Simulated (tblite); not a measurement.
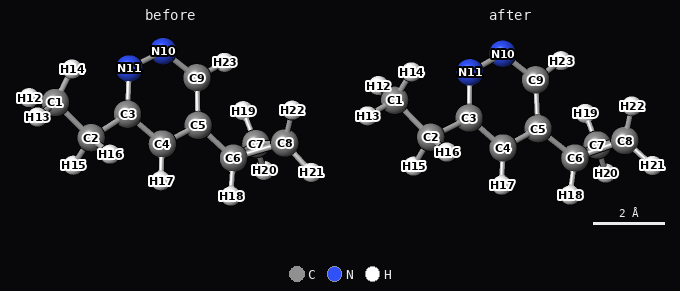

The structure of C9H12N2 before (left) and after (right) a relaxation, at one scale.

A ball-and-stick model, seen at a tilt.

All numbers below come from GFN2-xTB geometry optimisation, gas phase (tblite 0.8.0). 

Q: Describe what moved and what it gained.

A: H12 moves most after the best rigid fit: 0.45 Å. Largest moves by element: H 0.45 Å, N 0.15 Å, C 0.13 Å. Some distances before and after: C8–H21 1.132 → 1.079 Å, C7–C8 1.523 → 1.490 Å, C6–H18 1.114 → 1.084 Å, C1–H13 1.115 → 1.087 Å. Among the angles between lasting bonds that change: C2–C3–N11 125.5° → 117.9°, C8–C6–H18 110.0° → 116.6°, C5–C6–H18 119.3° → 113.2°. Groups turn about C1–C2 by about 20°. Over 75 geometry steps the energy falls by 0.497 eV.
